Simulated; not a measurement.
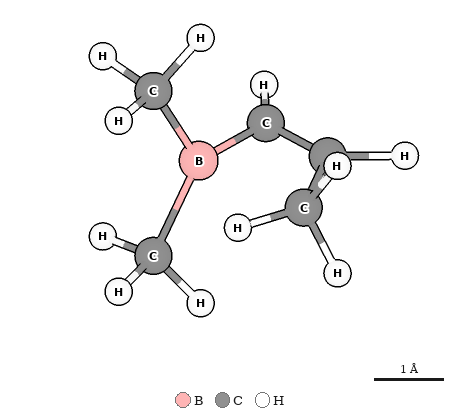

C₅H₁₁B (started from a transition state, displaced along its imaginary mode), before the relaxation. The picture is a ball-and-stick view, seen at a tilt.

Theory: RKS PBE0-D4/def2-TZVP.

Input file:
```yaml
crystal:
  periodic: [false, false, false]
  atoms:
    - {symbol: B, position_ang: [-0.392526, 0.228285, -0.295376]}
    - {symbol: C, position_ang: [1.120067, -0.574732, 0.862521]}
    - {symbol: C, position_ang: [0.219839, -0.065106, -1.733212]}
    - {symbol: C, position_ang: [-1.617102, -0.592397, 0.300928]}
    - {symbol: C, position_ang: [-0.130989, 1.560488, 0.286314]}
    - {symbol: C, position_ang: [0.818352, 0.936605, 0.981630]}
    - {symbol: H, position_ang: [2.173018, -0.577284, 0.565913]}
    - {symbol: H, position_ang: [0.976220, -0.921000, 1.890361]}
    - {symbol: H, position_ang: [0.690574, -1.423520, 0.254097]}
    - {symbol: H, position_ang: [0.258528, -1.111813, -2.039203]}
    - {symbol: H, position_ang: [-0.469567, 0.469144, -2.396117]}
    - {symbol: H, position_ang: [1.208394, 0.388704, -1.888706]}
    - {symbol: H, position_ang: [-1.645015, -1.658416, 0.069751]}
    - {symbol: H, position_ang: [-2.477693, -0.107845, -0.172622]}
    - {symbol: H, position_ang: [-1.747486, -0.458833, 1.383841]}
    - {symbol: H, position_ang: [-0.547151, 2.599847, 0.180005]}
    - {symbol: H, position_ang: [1.562739, 1.307972, 1.749873]}
basis:
  gaussian: {orbitals: def2-TZVP}
hamiltonian: {xc: pbe0, dispersion: d4}
relax: {f_tol: 0.005, max_steps: 200}
```

Run as
```bash
dft run in.yaml --threads 4 --pin off --events-out ev --progress --plain --max-ram 46080MiB --backend cuda --devices 0, --max-vram 37GiB
```

### Where does the relaxation end?

The largest move after the best rigid fit is that of H16, 1.67 Å. Largest moves by element: H 1.67 Å, C 1.16 Å, B 0.47 Å. Near-neighbour distances that change, for instance: B1–C2 2.067 → 3.261 Å, B1–C6 1.897 → 2.625 Å, B1–C5 1.477 → 1.554 Å, C2–C6 1.546 → 1.488 Å. Among the angles between lasting bonds that change: B1–C5–C6 84.8° → 130.0°, C6–C5–H16 138.2° → 114.4°, B1–C5–H16 137.0° → 115.5°. Among other motions, groups turn about B1–C5 by about 70°, B1–C4 by about 60°. Over 71 accepted moves (77 points after the start) the energy falls by 2.004 eV. Largest force component: 2 eV/Å at the start, 0.0044 eV/Å at the end. The line search rejected the trial steps at points 10, 46, 48, 58, 59, 67 of the run, counted from 0. The run took about 70 s of wall time on a shared GPU.

The structure at the end:

```xyz
17

B    -0.4349    0.1678   -0.7583
C     1.1331   -0.4970    2.0230
C    -0.5939    0.4940   -2.2870
C    -1.3580   -0.9457   -0.1398
C     0.5882    1.0147    0.0475
C     1.2281    0.7336    1.1917
H     2.1286   -0.9300    2.1664
H     0.7622   -0.2512    3.0243
H     0.4870   -1.2569    1.5907
H    -0.9281   -0.3575   -2.8857
H    -1.3959    1.2450   -2.3617
H     0.2890    0.9408   -2.7505
H    -0.8419   -1.9112   -0.2466
H    -2.2942   -1.0523   -0.6956
H    -1.5878   -0.8244    0.9201
H     0.8781    1.9629   -0.4099
H     1.9404    1.4674    1.5713
```

The end point in the same view:

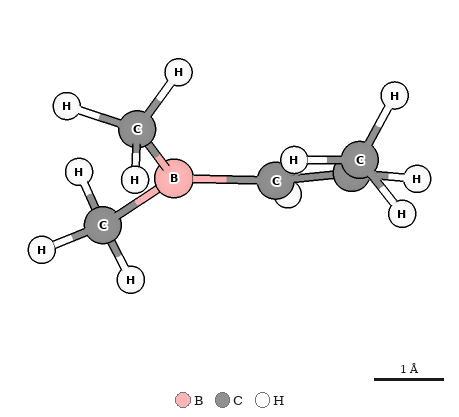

Hardware: one NVIDIA H100 GPU, with 4 threads of AMD EPYC 7R13. The host and GPU were shared, and the program was a development build.
